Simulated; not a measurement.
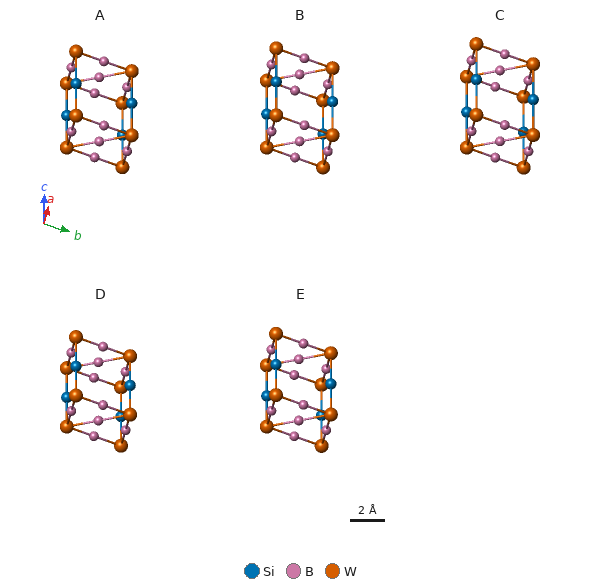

5 geometries from one relaxation of solid SiB3W (a generated structure, set up in P6/mmm) (coarse preliminary run), in shuffled order. The picture is a ball-and-stick view of the cell of the calculation, seen from a free direction.

Theory: DFT PBE, scalar-relativistic, plane waves, PAW. Settings: plane-wave cutoff 420 eV; k-point mesh 6 × 6 × 4; occupations gaussian; smearing width 0.1 eV; no spin polarisation; cell and atoms relaxed; force threshold 0.04 eV/Å; at most 70 steps.

Order the frames from highest to lowest energy.

Answer. D, E, A, B, C. They are steps 0, 1, 2, 3, 9, at +894 meV per atom, +482 meV per atom, +211 meV per atom, +65.1 meV per atom relative to the last. After 7 accepted moves (9 points after the start) the energy has fallen by 894 meV per atom. All forces vanish by symmetry, so only the cell relaxes. Pressure: 64.01 GPa at the start and 0.05 GPa at the end. At 2 points the geometry stayed and the basis and grid were re-selected for the new cell (energy shift of 11.7 meV per atom at most each time). No atom moves by more than 0.005 Å relative to the cell. Cell: a = b 4.113 → 4.313 Å (+4.9 %), c 3.946 → 4.785 Å (+21.2 %). Volume +33.3 %. Among the contacts that change: Si–W 1.973 → 2.392 Å, B–W 2.057 → 2.156 Å. The space group stays P6/mmm (No. 191).

Limits of the set-up: the k-point mesh is coarse for a cell with partly filled bands.

The PBE cell relaxation behind this (5 atoms in its input) took 16 s of wall time on one thread of Arm Neoverse V2, with a peak memory of 0.35 GiB. Command: `dft run input.yaml --threads 1 --pin off --max-ram 2560MiB --backend cpu --events-out ev --progress --plain --runs-dir out`. The host was shared, so the time is rough. The program was a development build.
